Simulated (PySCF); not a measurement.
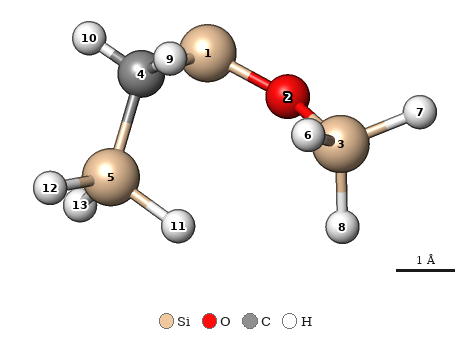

**Figure 1.** The structure (ball-and-stick view, seen at a tilt; atoms are numbered from 1 in the order of the input).

NMR shielding calculation, with input and output: CH₈OSi₃

System: CH₈OSi₃, SMILES [SiH3]C[Si]O[SiH3].
Method: GIAO PBE0/pcSseg-1 NMR shielding, non-relativistic, gas phase (PySCF 2.14.0).

The geometry comes from this level: PBE0-D3(BJ)/def2-SVP. Figures and captions count atoms from 1; the log counts them from 0 in places.

## What the program printed
```
coarse grid: 12008 points
cycle   1  E = -985.9430509364  dE =  8.908e-02  |g| = 8.047e-01  |ddm| = 3.245e+00
cycle   2  E = -985.6125973509  dE =  3.305e-01  |g| = 1.495e+00  |ddm| = 1.552e+00
cycle   3  E = -986.0593484070  dE = -4.468e-01  |g| = 1.700e-01  |ddm| = 1.163e+00
cycle   4  E = -986.0648546974  dE = -5.506e-03  |g| = 7.228e-02  |ddm| = 1.966e-01
cycle   5  E = -986.0662095842  dE = -1.355e-03  |g| = 1.153e-02  |ddm| = 7.705e-02
cycle   6  E = -986.0662430986  dE = -3.351e-05  |g| = 1.548e-03  |ddm| = 1.474e-02
cycle   7  E = -986.0662436885  dE = -5.900e-07  |g| = 3.535e-04  |ddm| = 2.286e-03
final grid: 101176 points
cycle   8  E = -986.1035319276  dE = -6.315e-06  |g| = 8.010e-03  |ddm| = 1.461e-02
cycle   9  E = -986.1035072620  dE =  2.467e-05  |g| = 1.374e-02  |ddm| = 1.380e-02
cycle  10  E = -986.1035439337  dE = -3.667e-05  |g| = 8.658e-04  |ddm| = 9.272e-03
cycle  11  E = -986.1035440753  dE = -1.416e-07  |g| = 2.476e-04  |ddm| = 8.352e-04
cycle  12  E = -986.1035440914  dE = -1.610e-08  |g| = 3.103e-05  |ddm| = 2.836e-04
cycle  13  E = -986.1035440916  dE = -2.401e-10  |g| = 8.023e-06  |ddm| = 5.314e-05
```

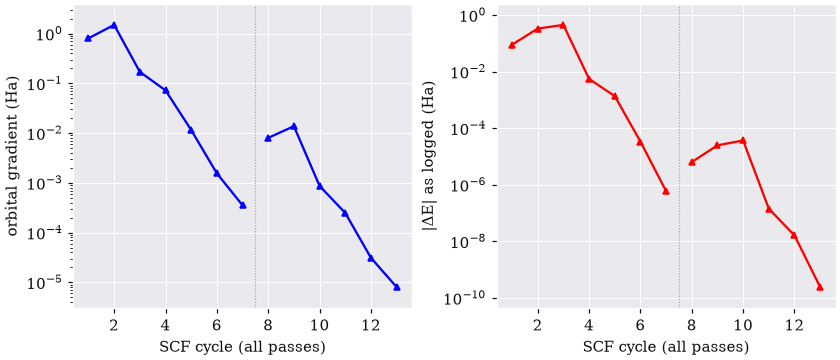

**Figure 2.** Convergence of the self-consistent field: orbital gradient and size of the energy change against the SCF cycle. The dotted line marks the change from a coarse to the final integration grid. The first 7 cycles use a coarse grid, the final grid takes over at cycle 8, and the field converges after 13 cycles in all.

```
converged SCF energy = -986.1035440916

GIAO shielding tensors (ppm)
atom      isotropic    diamagn.    paramagn.     s11        s22        s33       span
  0 Si     -23.056     876.885    -899.941   -674.507    230.443    374.896   1049.403
  1 O      120.526     399.307    -278.781    -25.640     22.675    364.543    390.183
  2 Si     397.459     878.650    -481.191    357.388    376.130    458.859    101.472
  3 C      152.927     263.391    -110.464    100.020    158.489    200.273    100.253
  4 Si     441.302     880.892    -439.590    402.458    450.980    470.466     68.008
  5 H       25.943      30.637      -4.695     22.738     25.616     29.474      6.736
  6 H       26.070      27.635      -1.565     23.052     24.468     30.689      7.637
  7 H       26.071      29.175      -3.104     23.236     24.693     30.285      7.049
  8 H       30.282      34.636      -4.354     27.591     28.736     34.518      6.928
  9 H       29.847      31.643      -1.796     27.387     28.161     33.992      6.605
 10 H       27.336      31.127      -3.791     23.287     27.250     31.472      8.185
 11 H       27.370      28.895      -1.524     24.114     25.107     32.889      8.775
 12 H       27.349      29.279      -1.930     24.673     25.471     31.903      7.230
```

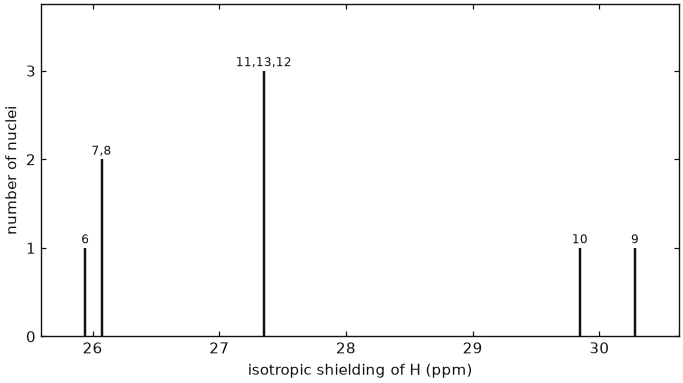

**Figure 3.** Isotropic shieldings of the hydrogen nuclei in this fixed geometry, labelled by atom number; shielding grows to the right, so chemical shift grows to the left. The least shielded is H6 (25.9 ppm), the most shielded H9 (30.3 ppm).

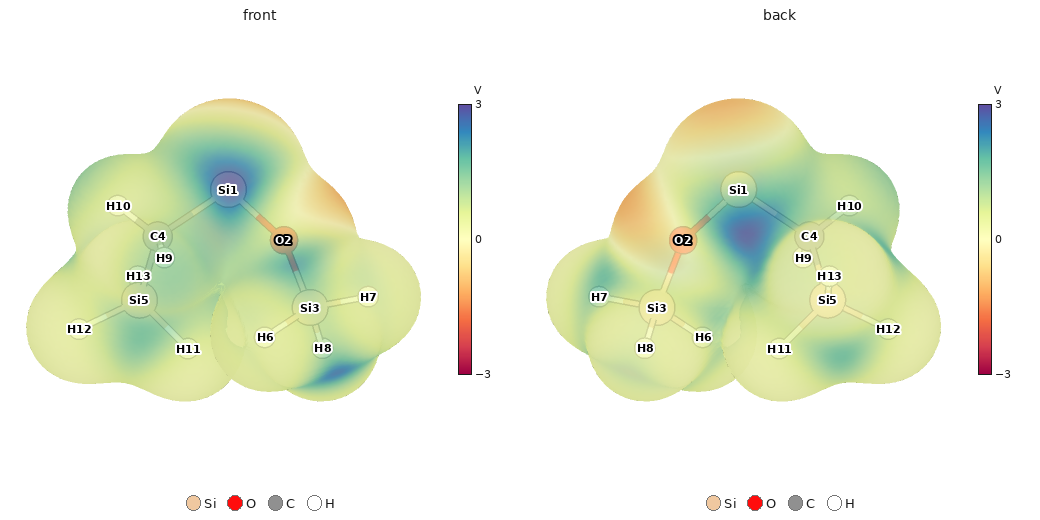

**Figure 4.** The electrostatic potential painted on the density surface at 0.004 e/bohr³, seen at a tilt and from behind; the colour scale runs from red (negative) to blue (positive).

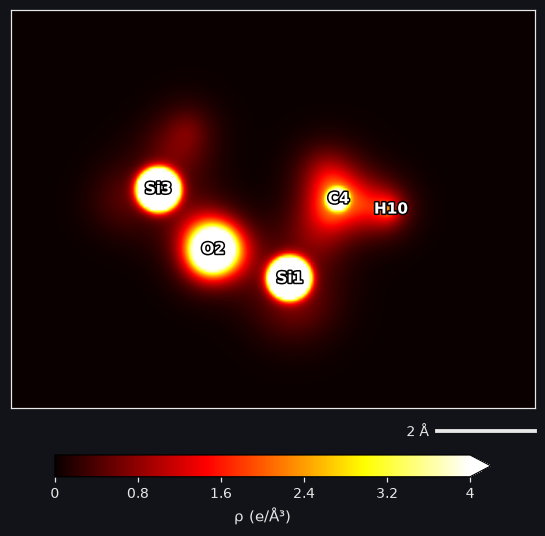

**Figure 5.** Electron density on the plane of atoms Si1, O2 and Si3. C–Si (1.91 Å): ρ at the midpoint is about 0.89 e/Å³.

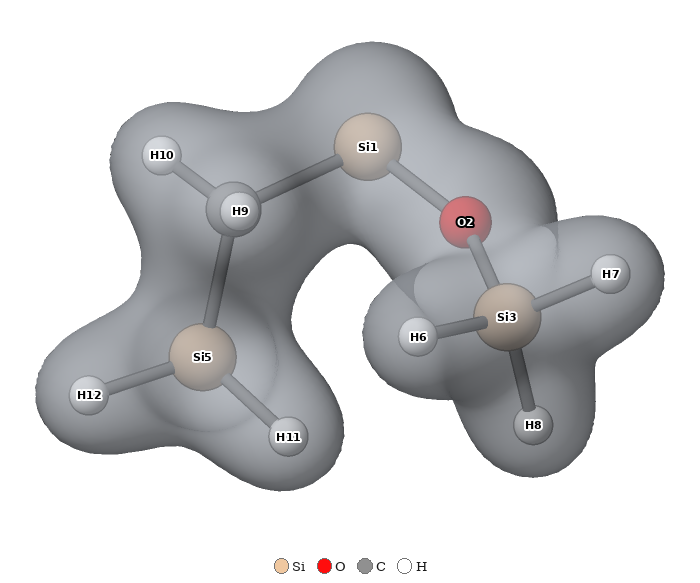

**Figure 6.** Isosurface of the total electron density at 0.2 e/Å³ (grey), seen at a tilt. At this value the surface is in one piece. On the grid the lowest density along these lines, outside the cores, is 0.89 e/Å³ (Si–O, 1.67 Å), 0.76 e/Å³ (C–Si, 1.88 Å), 1.8 e/Å³ (C–H, 1.10 Å) and 0.8 e/Å³ (Si–H, 1.49 Å).

The run was set up as follows.

## Input
```
{"job": {"kind": "nmr", "xc": "PBE0", "basis": "pcSseg-1"}, "charge": 0, "multiplicity": 1}
Si    -1.039210     1.638442    -0.640896
O      0.006547     1.666152     0.660239
Si     0.862458     0.945253     1.894644
C     -1.319551    -0.242298    -0.832519
Si     0.178817    -1.180392    -1.484227
H      0.297328    -0.401561     2.215192
H      0.769781     1.813426     3.102615
H      2.288809     0.801822     1.486629
H     -1.584715    -0.688048     0.145269
H     -2.161261    -0.409426    -1.527466
H      1.272329    -1.173037    -0.463474
H     -0.154817    -2.600781    -1.809846
H      0.705369    -0.527014    -2.723680
```

The first line tells a small driver script what to run in PySCF; the rest is the geometry in Å.

Launch command:
```bash
OMP_NUM_THREADS=1 python <driver script> task.json out
```

## Key numbers

```json
{"quantity": "outcome", "value": "converged"}
{"quantity": "total energy", "value": "−986.103544 hartree"}
{"quantity": "HOMO", "value": "−6.41 eV"}
{"quantity": "LUMO", "value": "−1.96 eV"}
{"quantity": "dipole moment", "value": "1.35 D"}
{"quantity": "isotropic shielding, Si", "value": "−23.1 to 441.3 ppm"}
{"quantity": "isotropic shielding, O", "value": "120.5 ppm"}
{"quantity": "isotropic shielding, C", "value": "152.9 ppm"}
{"quantity": "isotropic shielding, H", "value": "25.9 to 30.3 ppm"}
{"quantity": "hardware", "value": "1 CPU thread, shared host"}
{"quantity": "wall time", "value": "24 s"}
{"quantity": "peak memory", "value": "0.73 GiB"}
```

Hardware used: one thread of Arm Neoverse V1. The machine was shared with other jobs.
